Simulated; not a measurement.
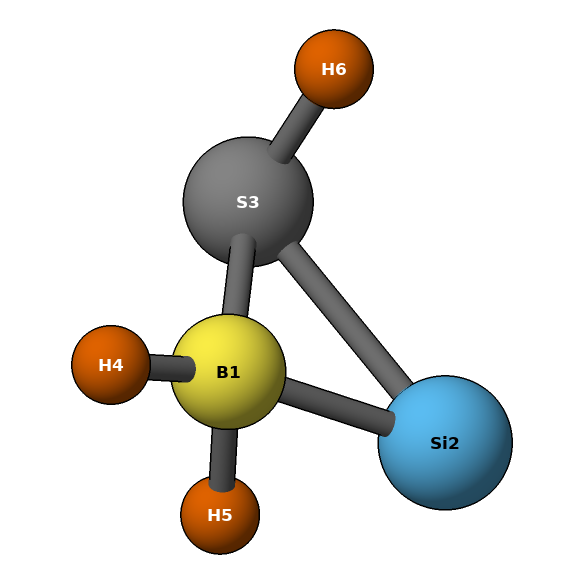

The questions are on Mulliken charges. The geometry was computed by an optimisation with PBE-D4/def2-SVP. No frequency run is at hand to confirm it as a minimum. Properties computed with RKS PBE-D4/def2-SVP.

> Which atom carries the highest charge (most positive or least negative)?

H6 (0.10 e).

> And the lowest?

B1 (−0.13 e).

List the Mulliken charges.

```csv
atom,value (e)
B1,−0.13
Si2,0.07
S3,−0.08
H4,0.05
H5,−0.01
H6,0.10
```

Mulliken values depend strongly on the basis set and can even reverse the polarity of a bond.

The run behind this (6 atoms in its input) took 7 s of wall time on 2 threads of Arm Neoverse V2. The host was shared, so the time is rough. The program was a development build.
